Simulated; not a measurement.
BSiH$_{6}$F: several calculations on one system

**1. Relaxation**

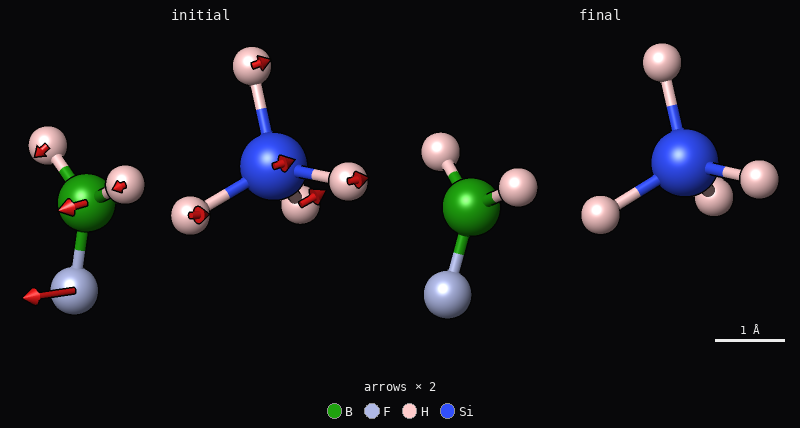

The structure of BSiH6F before (left) and after (right) a relaxation, at one scale. The red arrows give the displacements, magnified 2 times.

The picture is a ball-and-stick view, seen at a tilt.

The run was meant to prepare an end point of a later path (reaction) calculation, from a guessed geometry; whether the relaxed structure still is that end point isn't judged here.

All numbers below come from RKS PBE/def2-SVP. (no spin polarisation; force threshold 0.03 eV/Å; at most 50 steps)

> What changed between the two?

Over 7 geometry steps the energy falls by 9.48 kJ/mol. Largest force component: 0.63 eV/Å at the start, 0.029 eV/Å at the end. The largest move after the best rigid fit is that of the F atom, 0.48 Å. By element the largest moves are F 0.48 Å, B 0.26 Å, H 0.25 Å, Si 0.19 Å. Among the contacts that change: H–Si 1.483 → 1.507 Å. The run took 17 s on 1 thread of Arm Neoverse V1 (shared host), peak memory 0.13 GiB.

**2. Relaxation**

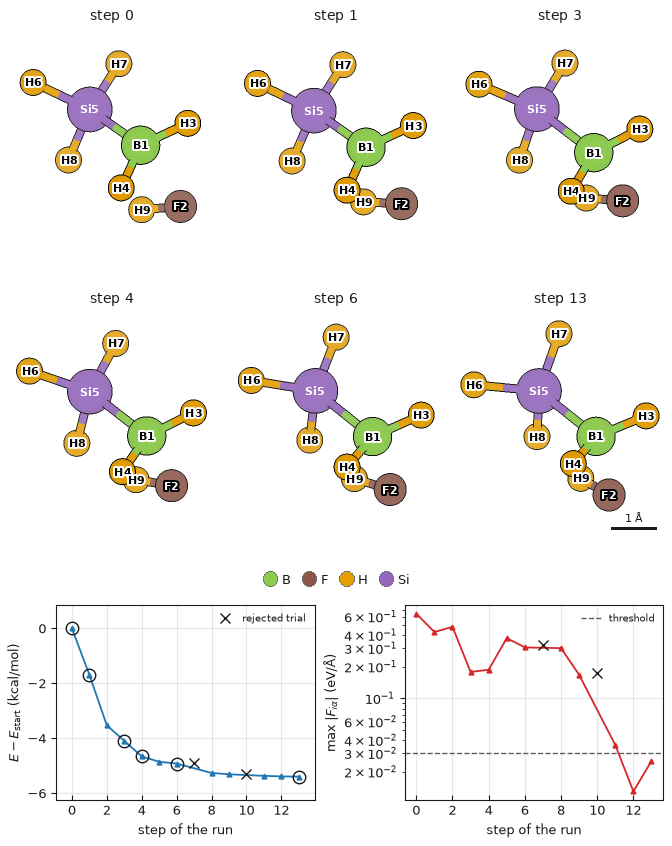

Frames of a relaxation of BSiH₆F, marked on the history of the run. The picture is a ball-and-stick view, seen from a free direction.

The run was meant to prepare an end point of a later path (reaction) calculation, from a guessed geometry; whether the relaxed structure still is that end point isn't judged here.

Level of theory: RKS PBE/def2-SVP. Set-up: no spin polarisation; force threshold 0.03 eV/Å; at most 50 steps.

**What happens along the run?**

The largest move after the best rigid fit is that of F2, 0.70 Å. By element the largest moves are F 0.70 Å, H 0.56 Å, B 0.31 Å, Si 0.04 Å. Some distances before and after: B1–F2 2.513 → 1.791 Å, B1–Si5 1.972 → 2.036 Å, F2–H9 0.934 → 0.987 Å, Si5–H8 1.526 → 1.567 Å. Among the angles between lasting bonds that change: B1–Si5–H8 107.8° → 98.8°, B1–Si5–H6 112.0° → 119.9°, H3–B1–Si5 123.1° → 117.5°. The energy falls by 5.39 kcal/mol in 11 accepted moves (13 points after the start). Largest force component: 0.64 eV/Å at the start, 0.025 eV/Å at the end. The line search rejected the trial steps at points 7, 10 of the run, counted from 0. The run took 29 s on 1 thread of Arm Neoverse V1, with other jobs on the host, peak memory 0.13 GiB. From step 0 to 1: H9 moves most (0.20 Å), energy −1.68 kcal/mol. From step 1 to 3: F2 moves most (0.25 Å), energy −2.41 kcal/mol. From step 3 to 4: H8 moves most (0.12 Å), energy −0.57 kcal/mol. From step 4 to 6: H8 moves most (0.23 Å), energy −0.26 kcal/mol. From step 6 to 13: F2 moves most (0.19 Å), energy −0.47 kcal/mol.

**3. Path**

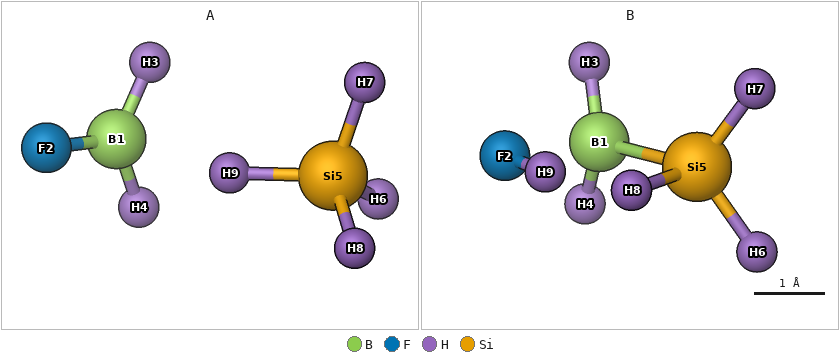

The two relaxed end points of a path for BSiH$_{6}$F, made up at the start of BH2F and SiH4. A ball-and-stick model, seen at a tilt.

The calculation used RKS PBE/def2-SVP.

Run with 7 movable images; climbing image; force threshold 0.05 eV/Å; iteration limit 60.

Start:
```xyz
9

B    -0.0419    0.6544   -0.0100
F     0.0869    1.4722    1.0316
H     0.9732    0.3186   -0.5939
H    -1.1708    0.3535   -0.3559
Si    0.1283   -2.7695    1.0751
H    -0.5988   -3.2046   -0.1638
H     1.5728   -3.1699    0.9974
H    -0.5120   -3.3700    2.2924
H     0.0466   -1.2691    1.1845
```

End:
```xyz
9

B     0.0922   -0.3133   -0.0817
F    -0.2185    0.2725    1.5815
H     1.1406    0.2392   -0.3540
H    -0.9159    0.0355   -0.6644
Si    0.1785   -2.2676    0.4814
H    -0.8691   -3.2358   -0.0047
H     1.5041   -2.9830    0.5342
H    -0.1824   -2.0965    1.9971
H    -0.2452   -0.6354    1.9678
```

Question: Predict the minimum-energy path and its barrier.

Answer: The energy climbs by 1.75 eV to image 5 and then falls by 0.33 eV, so the end point sits at +1.43 eV. Image 1 lies below both ends, at 0.00 eV, which points to an intermediate minimum that so few images don't resolve. Breaking: B1–F2 (1.33 → 1.70 at the top → 1.79 Å), Si5–H9 (1.51 → 2.00 at the top → 2.25 Å). Forming: B1–Si5 (3.60 → 2.11 at the top → 2.04 Å), F2–H9 (2.75 → 1.09 at the top → 0.99 Å). The band converged in 23 iterations. The largest component of the band force went from 6 to 0.034 eV/Å. The climbing image converged on the top of the path. Its vibrational analysis gives one imaginary mode (710i cm⁻¹), as a transition state must have.

Energies of the converged images:

```csv
image,path (Å),E (eV)
0,0.00,0.000
1,0.68,-0.005
2,1.36,-0.002
3,2.04,0.044
4,2.72,0.499
5,3.40,1.753
6,4.29,1.558
7,5.18,1.471
8,6.06,1.426
```

The geometry at the top of the path:

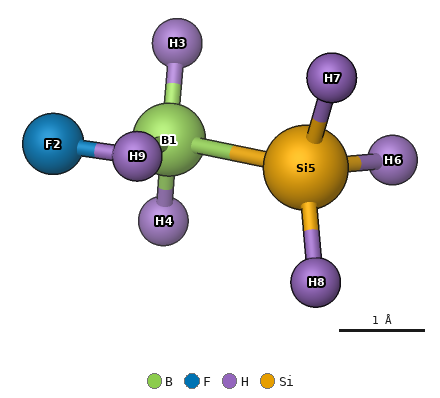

Limits of the set-up: the start holds two separate molecules, 2.3 Å apart at their closest, whose relative position is a soft coordinate and is computed without a dispersion correction.

Cost: 4.7 min on 1 thread of Arm Neoverse V1 (shared host), peak memory 0.15 GiB.
